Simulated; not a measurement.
# Run report: C$_{3}$H$_{12}$BNSi, nudged elastic band

System: C$_{3}$H$_{12}$BNSi, SMILES CCB(N)C[SiH3].
Method: RKS B3LYP/6-31G*.

One setting was made poor on purpose. It belongs to a series of runs on one base structure; here: band between the two ends. Figures and captions count atoms from 1; the log counts them from 0 in places.

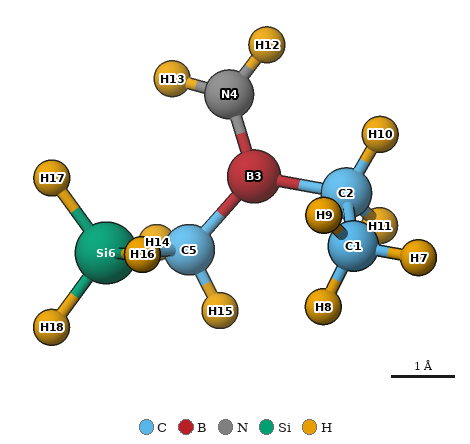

Fig. 1: The starting structure (ball-and-stick view, seen at an oblique angle; atoms are numbered from 1 in the order of the input). Bond lengths as drawn: B–C 1.59 Å, B–N 1.41 Å, C–C 1.54 Å, C–H 1.10 Å, C–Si 1.89 Å, H–N 1.01 Å and H–Si 1.49 Å.

Input file
```yaml
crystal:
  periodic: [false, false, false]
  atoms:
    - { symbol: C, position_ang: [0.57801, -2.093898, -0.227937] }
    - { symbol: C, position_ang: [1.273685, -0.826549, -0.762464] }
    - { symbol: B, position_ang: [0.594568, 0.550174, -0.339014] }
    - { symbol: "N", position_ang: [1.390172, 1.554195, 0.241583] }
    - { symbol: C, position_ang: [-0.955147, 0.831043, -0.560378] }
    - { symbol: Si, position_ang: [-1.94191, 0.789758, 1.050978] }
    - { symbol: H, position_ang: [1.065021, -3.007239, -0.59061] }
    - { symbol: H, position_ang: [-0.472319, -2.1386, -0.539563] }
    - { symbol: H, position_ang: [0.5922, -2.127584, 0.867976] }
    - { symbol: H, position_ang: [2.335254, -0.847725, -0.473156] }
    - { symbol: H, position_ang: [1.269539, -0.869737, -1.864276] }
    - { symbol: H, position_ang: [2.376969, 1.43436, 0.426957] }
    - { symbol: H, position_ang: [1.039485, 2.461469, 0.519966] }
    - { symbol: H, position_ang: [-1.113554, 1.829122, -0.994891] }
    - { symbol: H, position_ang: [-1.403279, 0.108072, -1.253794] }
    - { symbol: H, position_ang: [-1.710111, -0.469346, 1.812137] }
    - { symbol: H, position_ang: [-1.547145, 1.926599, 1.932415] }
    - { symbol: H, position_ang: [-3.409038, 0.907187, 0.805872] }
basis:
  gaussian: { orbitals: "6-31G*" }
hamiltonian:
  xc: b3lyp
neb:
  order_check: false
  images: 5
  f_tol: 0.5
  max_iterations: 53
  initial_path: idpp
  final_atoms:
    - { symbol: C, position_ang: [0.57627384, -2.09451016, -0.22672628] }
    - { symbol: C, position_ang: [1.27307286, -0.82678126, -0.75862594] }
    - { symbol: B, position_ang: [0.59432514, 0.55126873, -0.33921451] }
    - { symbol: "N", position_ang: [1.39128031, 1.55667819, 0.23744942] }
    - { symbol: C, position_ang: [-0.95482871, 0.83297595, -0.56102491] }
    - { symbol: Si, position_ang: [-1.94119811, 0.78775793, 1.05033222] }
    - { symbol: H, position_ang: [1.06302289, -3.00721105, -0.59116588] }
    - { symbol: H, position_ang: [-0.47399515, -2.13823741, -0.53874861] }
    - { symbol: H, position_ang: [0.59012109, -2.13052353, 0.86916248] }
    - { symbol: H, position_ang: [2.33391122, -0.84814582, -0.46652863] }
    - { symbol: H, position_ang: [1.27224873, -0.8695944, -1.86072374] }
    - { symbol: H, position_ang: [1.04237761, 2.46546153, 0.5128996] }
    - { symbol: H, position_ang: [2.37803208, 1.43614152, 0.42246006] }
    - { symbol: H, position_ang: [-1.11317311, 1.83210748, -0.99249758] }
    - { symbol: H, position_ang: [-1.40286281, 0.11201391, -1.25624733] }
    - { symbol: H, position_ang: [-1.71167276, -0.47342384, 1.80788495] }
    - { symbol: H, position_ang: [-1.54616739, 1.92067519, 1.93601813] }
    - { symbol: H, position_ang: [-3.40836775, 0.90464803, 0.80709754] }
```

Run on 2 threads of Arm Neoverse V2, 24 GiB of memory available, shared host.

Command:
```bash
dft run input.yaml --threads 2 --pin off --max-ram 3072MiB --backend cpu --events-out ev --progress --plain --runs-dir out
```

Log
```
Engine: dft, aarch64-unknown-linux-gnu
Functional definition: B3LYP
  parameter a0 = 0.2
  parameter ax = 0.72
  parameter ac = 0.81
  exchange = (1 - a0 - ax)*slater_x + ax*b88_x + a0*exact_x
  correlation = (1 - ac)*vwn_rpa_c + ac*lyp_c
1407 factors; integrals over basis functions are off by at most 7.7e-4 eV
mean field evaluation 1: about -13340.3161 eV, gradient 7.5e1 eV
mean field evaluation 2: about -13332.4311 eV, gradient 9.2e1 eV
mean field evaluation 4: about -13352.6236 eV, gradient 4.6e0 eV
mean field evaluation 8: about -13352.6844 eV, gradient 2.2e-1 eV
mean field evaluation 16: about -13352.6845 eV, gradient 3.3e-5 eV
mean field -13352.68449681 eV, -490.7021044831 hartree, gradient 3.3e-5 eV, S^2 0.000000; 0 other end points of the search recorded, 0 dependent functions left out
the calculation of the forces begins
reference -13352.68476685 eV, -490.7021144068 hartree; 28, 28 occupied and 90, 90 virtual orbitals, 1407 factors
1407 factors; integrals over basis functions are off by at most 7.7e-4 eV
mean field evaluation 32: about -13352.6845 eV, gradient 3.3e-5 eV
mean field -13352.68451577 eV, -490.7021051800 hartree, gradient 3.3e-5 eV, S^2 0.000000; 0 other end points of the search recorded, 0 dependent functions left out
[... from here on the field's lines of each further geometry are left out, up to the last ...]
NEB iter   1: max|band force component| = 2.487e0 eV/Å  barrier→ = 1.4862 eV  barrier← = 1.4862 eV  Δτ_max = 0.0958 Å  (184 SCF iters)
NEB iter   2: max|band force component| = 1.148e0 eV/Å  barrier→ = 1.3725 eV  barrier← = 1.3725 eV  Δτ_max = 0.0827 Å  (126 SCF iters)
the calculation of the forces begins
reference -13352.49191214 eV, -490.6950271271 hartree; 28, 28 occupied and 90, 90 virtual orbitals, 1407 factors
1407 factors; integrals over basis functions are off by at most 7.6e-4 eV
mean field evaluation 256: about -13351.3762 eV, gradient 1.3e-2 eV
mean field -13351.37623694 eV, -490.6540268197 hartree, gradient 1.4e-5 eV, S^2 0.000000; 1 other end points of the search recorded, 0 dependent functions left out
the calculation of the forces begins
reference -13351.37650848 eV, -490.6540367985 hartree; 28, 28 occupied and 90, 90 virtual orbitals, 1407 factors
NEB iter   3: max|band force component| = 4.370e-1 eV/Å  barrier→ = 1.3083 eV  barrier← = 1.3083 eV  CI = image 3  Δτ_max = 0.0000 Å  (264 SCF iters)
```

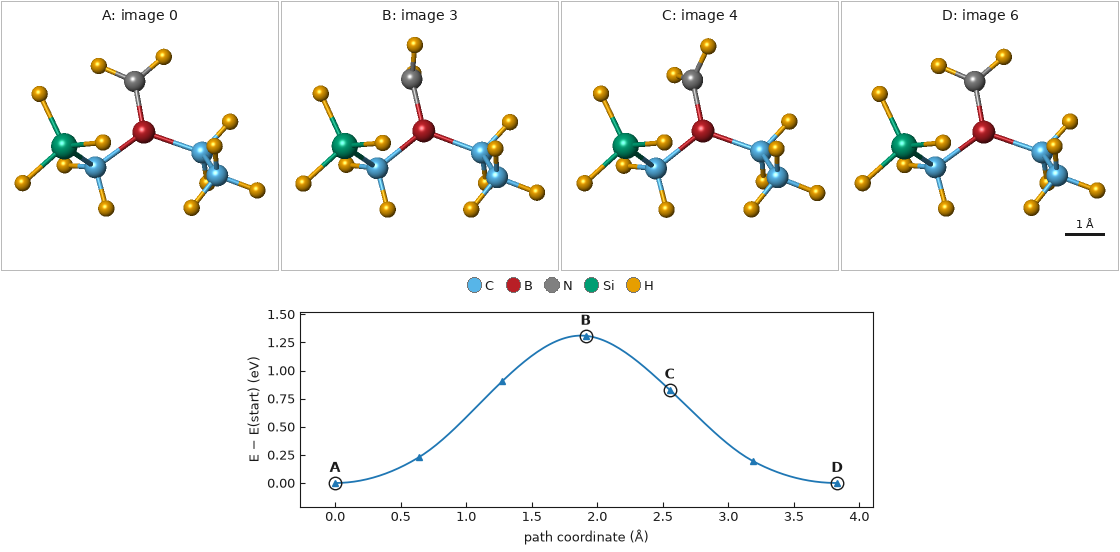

Fig. 2: Images of the last band (counted from 0; ball-and-stick, seen at a tilt) above the energy along the path; the line is a cubic interpolation that uses the forces. The highest image is number 3, 1.308 eV above the start and 1.308 eV above the end (the climbing image); start and end have the same energy. The path is 3.83 Å long. The band converged in 3 iterations.

```
Total energy: -13351.37650848 eV, -490.6540367985 hartree
Atom 0 at     0.490574    -2.136701    -0.068566 Å, force     0.022987     0.020621    -0.006869 eV/Å
Atom 1 at     1.274343    -0.904581    -0.575100 Å, force     0.025435     0.017916     0.228475 eV/Å
Atom 2 at     0.632011     0.528744    -0.276490 Å, force     0.033615    -0.218083    -0.289346 eV/Å
Atom 3 at     1.415652     1.658175     0.266499 Å, force    -0.441487     0.344964    -0.202136 eV/Å
Atom 4 at    -0.878113     0.768469    -0.684190 Å, force     0.136647     0.195866     0.134636 eV/Å
Atom 5 at    -1.991951     0.899835     0.843921 Å, force    -0.018089    -0.025038     0.036368 eV/Å
Atom 6 at     0.983149    -3.072569    -0.359107 Å, force    -0.004467     0.006258    -0.007693 eV/Å
Atom 7 at    -0.529809    -2.166348    -0.468331 Å, force     0.007623     0.017690    -0.004152 eV/Å
Atom 8 at     0.410843    -2.139666     1.025385 Å, force    -0.001755     0.006632    -0.012811 eV/Å
Atom 9 at     2.304413    -0.941180    -0.199982 Å, force     0.038776    -0.046692     0.006565 eV/Å
Atom 10 at     1.351698    -0.986311    -1.675093 Å, force     0.003415     0.073267     0.020758 eV/Å
Atom 11 at     2.051418     2.166724    -0.332839 Å, force     0.057512    -0.103886    -0.054284 eV/Å
Atom 12 at     1.664497     1.781360     1.234667 Å, force     0.091791    -0.298066     0.127163 eV/Å
Atom 13 at    -0.964828     1.758776    -1.155935 Å, force    -0.025935    -0.024554    -0.017144 eV/Å
Atom 14 at    -1.315479     0.009918    -1.348454 Å, force     0.094181     0.021064     0.042264 eV/Å
Atom 15 at    -1.889231    -0.319116     1.695623 Å, force    -0.010712    -0.004277     0.005742 eV/Å
Atom 16 at    -1.627326     2.067386     1.691738 Å, force    -0.008620     0.000121    -0.023409 eV/Å
Atom 17 at    -3.419461     1.038387     0.438055 Å, force    -0.000917     0.016200     0.015872 eV/Å
Dipole moment:     0.260354     0.065945    -0.105297 e Å
this run last wrote the band of iteration 3 to [file]
```

The last band as extended XYZ (Å, eV, eV/Å)
```
18
Properties=species:S:1:pos:R:3:forces:R:3 image=0 energy=-13352.68450
C     0.5780   -2.0939   -0.2279    0.0002   0.0002  -0.0009
C     1.2737   -0.8265   -0.7625    0.0003  -0.0002   0.0042
B     0.5946    0.5502   -0.3390    0.0025  -0.0031  -0.0017
N     1.3902    1.5542    0.2416   -0.0018   0.0031   0.0000
C    -0.9551    0.8310   -0.5604   -0.0041  -0.0009  -0.0087
Si   -1.9419    0.7898    1.0510    0.0013   0.0112   0.0031
H     1.0650   -3.0072   -0.5906    0.0005   0.0005  -0.0006
H    -0.4723   -2.1386   -0.5396   -0.0005  -0.0010  -0.0001
H     0.5922   -2.1276    0.8680    0.0002  -0.0020   0.0001
H     2.3353   -0.8477   -0.4732   -0.0011   0.0005   0.0003
H     1.2695   -0.8697   -1.8643   -0.0002   0.0014   0.0004
H     2.3770    1.4344    0.4270   -0.0019  -0.0007  -0.0006
H     1.0395    2.4615    0.5200    0.0017  -0.0006  -0.0005
H    -1.1136    1.8291   -0.9949    0.0014  -0.0046   0.0041
H    -1.4033    0.1081   -1.2538    0.0027   0.0038   0.0023
H    -1.7101   -0.4693    1.8121   -0.0031   0.0033  -0.0033
H    -1.5471    1.9266    1.9324    0.0013  -0.0041  -0.0007
H    -3.4090    0.9072    0.8059    0.0004  -0.0066   0.0024
18
Properties=species:S:1:pos:R:3:forces:R:3 image=1 energy=-13352.45625
C     0.5525   -2.0719   -0.1893    0.0375  -0.0454  -0.0296
C     1.2990   -0.8434   -0.7645   -0.0115   0.0272   0.0271
B     0.6270    0.5321   -0.3131    0.0436   0.0803  -0.1429
N     1.4342    1.5486    0.2533    0.0706  -0.0426   0.0233
C    -0.9275    0.7816   -0.5385   -0.0315  -0.0199   0.1180
Si   -2.0025    0.8294    1.0060    0.0300  -0.0009  -0.0243
H     1.0330   -3.0091   -0.4956    0.0105   0.0003  -0.0057
H    -0.4886   -2.1177   -0.5313    0.0267   0.0369  -0.0214
H     0.5275   -2.0671    0.9078    0.0392   0.0589  -0.0216
H     2.3457   -0.8825   -0.4311    0.0299  -0.0143  -0.0791
H     1.3151   -0.9392   -1.8612   -0.0125   0.0423  -0.0051
H     2.4234    1.6239    0.0650    0.1924  -0.4174   0.3209
H     1.1254    2.2949    0.8590   -0.3531   0.2741  -0.3482
H    -1.0489    1.7549   -1.0342   -0.0262   0.0139   0.0081
H    -1.3478    0.0261   -1.2159    0.0103   0.0044   0.0422
H    -1.8460   -0.4131    1.8088   -0.0266  -0.0055   0.0526
H    -1.6124    1.9868    1.8630   -0.0220  -0.0094   0.0429
H    -3.4466    0.9768    0.6635   -0.0071   0.0171   0.0427
18
Properties=species:S:1:pos:R:3:forces:R:3 image=2 energy=-13351.77851
C     0.5189   -2.0955   -0.1326    0.0349  -0.0204  -0.0597
C     1.2934   -0.8709   -0.6930    0.0066   0.0558   0.0240
B     0.6309    0.5291   -0.2914    0.0412  -0.0487  -0.2591
N     1.4409    1.5968    0.2504    0.0897   0.0079  -0.1310
C    -0.9092    0.7678   -0.5904   -0.0448   0.0356   0.2261
Si   -2.0112    0.8643    0.9292    0.0000  -0.0240   0.0051
H     1.0050   -3.0341   -0.4289    0.0081   0.0352  -0.0056
H    -0.5131   -2.1412   -0.5009    0.0262   0.0621  -0.0255
H     0.4662   -2.1013    0.9642    0.0473   0.1139  -0.0405
H     2.3239   -0.9119   -0.3166    0.0402  -0.0092  -0.1123
H     1.3440   -0.9824   -1.7857    0.0209  -0.0035  -0.0817
H     2.2860    1.9011   -0.2089    0.5062  -0.6277   0.2107
H     1.3449    2.0595    1.1377   -0.6947   0.4572  -0.0736
H    -0.9963    1.7456   -1.0869    0.0030  -0.0339   0.0358
H    -1.3275    0.0126   -1.2713    0.0646  -0.0164   0.1155
H    -1.8736   -0.3675    1.7518   -0.0573  -0.0132   0.0683
H    -1.6172    2.0271    1.7752   -0.0396  -0.0051   0.0368
H    -3.4433    1.0124    0.5500   -0.0525   0.0342   0.0669
18
Properties=species:S:1:pos:R:3:forces:R:3 image=3 energy=-13351.37624
C     0.4906   -2.1367   -0.0686    0.0230   0.0206  -0.0069
C     1.2743   -0.9046   -0.5751    0.0254   0.0179   0.2285
B     0.6320    0.5287   -0.2765    0.0336  -0.2181  -0.2893
N     1.4157    1.6582    0.2665   -0.4415   0.3450  -0.2021
C    -0.8781    0.7685   -0.6842    0.1366   0.1959   0.1346
Si   -1.9920    0.8998    0.8439   -0.0181  -0.0250   0.0364
H     0.9831   -3.0726   -0.3591   -0.0045   0.0063  -0.0077
H    -0.5298   -2.1663   -0.4683    0.0076   0.0177  -0.0042
H     0.4108   -2.1397    1.0254   -0.0018   0.0066  -0.0128
H     2.3044   -0.9412   -0.2000    0.0388  -0.0467   0.0066
H     1.3517   -0.9863   -1.6751    0.0034   0.0733   0.0208
H     2.0514    2.1667   -0.3328    0.0575  -0.1039  -0.0543
H     1.6645    1.7814    1.2347    0.0918  -0.2981   0.1272
H    -0.9648    1.7588   -1.1559   -0.0259  -0.0246  -0.0171
H    -1.3155    0.0099   -1.3485    0.0942   0.0211   0.0423
H    -1.8892   -0.3191    1.6956   -0.0107  -0.0043   0.0057
H    -1.6273    2.0674    1.6917   -0.0086   0.0001  -0.0234
H    -3.4195    1.0384    0.4381   -0.0009   0.0162   0.0159
18
Properties=species:S:1:pos:R:3:forces:R:3 image=4 energy=-13351.85468
C     0.4620   -2.1681    0.0001    0.0052   0.0293   0.0252
C     1.2600   -0.9402   -0.4620   -0.0069  -0.0469   0.2593
B     0.6448    0.5154   -0.2671    0.0250  -0.0378  -0.1898
N     1.4420    1.5973    0.2714   -0.1678   0.0093  -0.0880
C    -0.8354    0.8051   -0.7596    0.1550   0.1121   0.0409
Si   -1.9722    0.9328    0.7625   -0.0434   0.0014   0.0108
H     0.9549   -3.1052   -0.2841   -0.0151  -0.0239   0.0078
H    -0.5451   -2.1791   -0.4331   -0.0062  -0.0176   0.0235
H     0.3523   -2.1653    1.0899   -0.0449  -0.0851   0.0310
H     2.2906   -0.9815   -0.0864   -0.0076  -0.0540   0.1160
H     1.3655   -0.9999   -1.5648    0.0020   0.0876   0.0884
H     1.7030    2.4044   -0.2707   -0.6373   0.4988   0.0581
H     1.9700    1.5675    1.1280    0.5703  -0.5819  -0.1530
H    -0.9329    1.7867   -1.2440   -0.0157   0.0198  -0.0743
H    -1.2638    0.0357   -1.4167    0.0925   0.0812  -0.0483
H    -1.8957   -0.2729    1.6386    0.0452   0.0086  -0.0486
H    -1.6390    2.1108    1.6091    0.0137   0.0062  -0.0446
H    -3.3987    1.0677    0.3407    0.0359  -0.0070  -0.0145
18
Properties=species:S:1:pos:R:3:forces:R:3 image=5 energy=-13352.49164
C     0.4333   -2.1724    0.0659    0.0134   0.0439  -0.0044
C     1.2642   -0.9647   -0.4004   -0.0168  -0.0294   0.1262
B     0.6598    0.5016   -0.2733    0.0381   0.0243  -0.1115
N     1.4641    1.5488    0.2404   -0.0257   0.0018  -0.0771
C    -0.8039    0.8299   -0.7955    0.0375   0.0393   0.0400
Si   -1.9742    0.9690    0.6911   -0.0419   0.0027   0.0068
H     0.9194   -3.1200   -0.1980   -0.0132   0.0032   0.0194
H    -0.5623   -2.1787   -0.3938   -0.0051   0.0048   0.0207
H     0.2933   -2.1636    1.1525   -0.0261  -0.0203   0.0178
H     2.2773   -1.0154    0.0233   -0.0131  -0.0262   0.0758
H     1.4129   -1.0605   -1.4915    0.0495  -0.0021   0.0064
H     1.3580    2.5179   -0.0205   -0.4164   0.1574   0.2735
H     2.2393    1.4219    0.8740    0.3068  -0.2512  -0.2842
H    -0.8737    1.7975   -1.3139    0.0354  -0.0096  -0.0236
H    -1.2059    0.0599   -1.4673    0.0517   0.0448  -0.0172
H    -1.9029   -0.2254    1.5809    0.0272   0.0078  -0.0343
H    -1.6421    2.1587    1.5237    0.0011   0.0106  -0.0261
H    -3.3943    1.1069    0.2542   -0.0024  -0.0018  -0.0083
18
Properties=species:S:1:pos:R:3:forces:R:3 image=6 energy=-13352.68452
C     0.5768   -2.0947   -0.2234   -0.0018   0.0023   0.0006
C     1.2729   -0.8277   -0.7579    0.0032  -0.0003  -0.0067
B     0.5940    0.5508   -0.3405    0.0093   0.0014   0.0034
N     1.3910    1.5575    0.2340   -0.0015  -0.0021  -0.0016
C    -0.9554    0.8317   -0.5619   -0.0038  -0.0006  -0.0011
Si   -1.9408    0.7890    1.0501   -0.0058   0.0029   0.0060
H     1.0636   -3.0079   -0.5865    0.0010  -0.0019  -0.0001
H    -0.4737   -2.1393   -0.5348    0.0000  -0.0001  -0.0005
H     0.5912   -2.1288    0.8725   -0.0002  -0.0005  -0.0017
H     2.3339   -0.8483   -0.4664   -0.0019   0.0004  -0.0002
H     1.2715   -0.8725   -1.8599   -0.0001  -0.0003   0.0065
H     1.0419    2.4666    0.5080   -0.0017   0.0013  -0.0015
H     2.3778    1.4376    0.4186   -0.0005  -0.0013   0.0010
H    -1.1143    1.8301   -0.9950    0.0014   0.0020   0.0000
H    -1.4036    0.1094   -1.2556   -0.0007  -0.0018  -0.0004
H    -1.7105   -0.4708    1.8097    0.0042  -0.0042  -0.0006
H    -1.5456    1.9236    1.9336    0.0036   0.0031  -0.0004
H    -3.4082    0.9050    0.8074   -0.0047  -0.0003  -0.0027
```

Key numbers

- outcome: converged
- highest image above the start: 1.308 eV
- highest image above the end: 1.308 eV
- wall time: 76 s (CPU time 2.5 min)
- peak memory: 0.3 GiB

Notes

A deliberately poor setting: loose force. Whether the highest image is a saddle point, and of what order, was not checked.
